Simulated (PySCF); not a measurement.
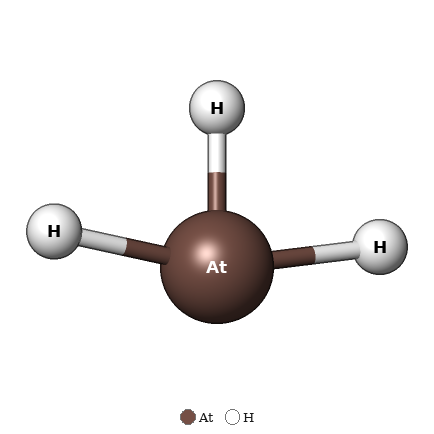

The geometry was computed by an optimisation with PBE0/def2-TZVP with core potentials. Level of theory: RKS-based r2SCAN, At def2-TZVP with ECP60, H def2-TZVP; scalar-relativistic core potentials; density fitting (PySCF 2.14.0).

**Estimate the dipole moment.**

0.44 D.

**Give the HOMO energy (Kohn–Sham orbital) at this level.**

−5.28 eV.

**Estimate the LUMO energy (Kohn–Sham orbital).**

−2.17 eV.

**What is the vertical ionisation energy?**

8.08 eV.

The PySCF run behind this (4 atoms in its input) took 8.3 s of wall time on 2 threads of Arm Neoverse V1. The host was shared with other jobs, which can slow a run.
